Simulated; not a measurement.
```yaml
atoms:
  - { symbol: Si, position_ang: [0.1551, 0.1681, 0.6839] }
  - { symbol: O, position_ang: [1.0051, -0.6079, -0.5166] }
  - { symbol: Si, position_ang: [2.5079, -1.2776, -0.6844] }
  - { symbol: O, position_ang: [-0.1963, 1.6458, 0.1385] }
  - { symbol: Si, position_ang: [-0.8701, 2.6048, -1.0121] }
  - { symbol: O, position_ang: [-1.1869, -0.6889, 0.9448] }
  - { symbol: Si, position_ang: [-2.5562, -1.3896, 0.3693] }
  - { symbol: C, position_ang: [1.1664, 0.2697, 2.2179] }
  - { symbol: H, position_ang: [-0.0652, -0.6106, -1.8193] }
  - { symbol: F, position_ang: [-0.8164, -0.4855, -2.3735] }
  - { symbol: H, position_ang: [2.6827, -2.3751, 0.2995] }
  - { symbol: H, position_ang: [2.5968, -1.8038, -2.0651] }
  - { symbol: H, position_ang: [3.5485, -0.2437, -0.4573] }
  - { symbol: H, position_ang: [-0.0578, 2.5538, -2.2518] }
  - { symbol: H, position_ang: [-2.2626, 2.1807, -1.2913] }
  - { symbol: H, position_ang: [-0.8688, 3.9902, -0.4790] }
  - { symbol: H, position_ang: [-3.3568, -0.4087, -0.4013] }
  - { symbol: H, position_ang: [-3.3345, -1.8536, 1.5451] }
  - { symbol: H, position_ang: [-2.2094, -2.5535, -0.4817] }
  - { symbol: H, position_ang: [2.0872, 0.8323, 2.0473] }
  - { symbol: H, position_ang: [1.4287, -0.7255, 2.5845] }
  - { symbol: H, position_ang: [0.6028, 0.7787, 3.0028] }
```

The reactant side of a reaction path; geometry: PBE0-D4/def2-TZVP.

Level of theory: RKS PBE0-D4/def2-TZVPP.

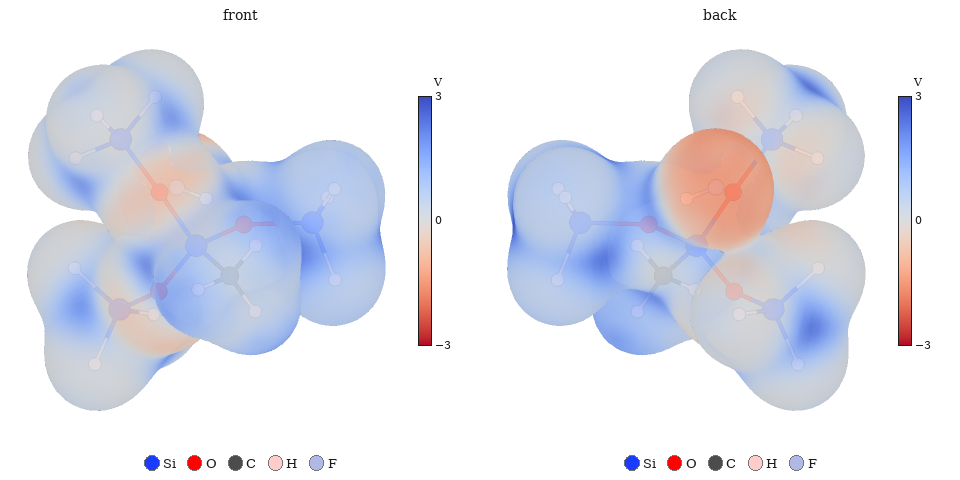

CH$_{12}$O$_{3}$Si$_{4}$···HF. The molecular electrostatic potential painted on the density surface at 0.004 e/bohr³, seen from the front and from behind; the colour scale runs from red (negative) to blue (positive).

Describe the electrostatic potential map.

The most negative region (about −1.5 V) lies over F10, the most positive (about +2.3 V) over Si3, Si5 and Si7.

Cost: the PBE0-D4/def2-TZVPP run behind this (22 atoms in its input) took 15 s (wall time) on one NVIDIA H100 GPU, with 5 threads of AMD EPYC 7R13. Launch command: `dft run in.yaml --threads 5 --pin off --events-out ev --progress --plain --max-ram 66560MiB --backend cuda --devices 0, --max-vram 37GiB`. The host and GPU were shared, and the program was a development build.
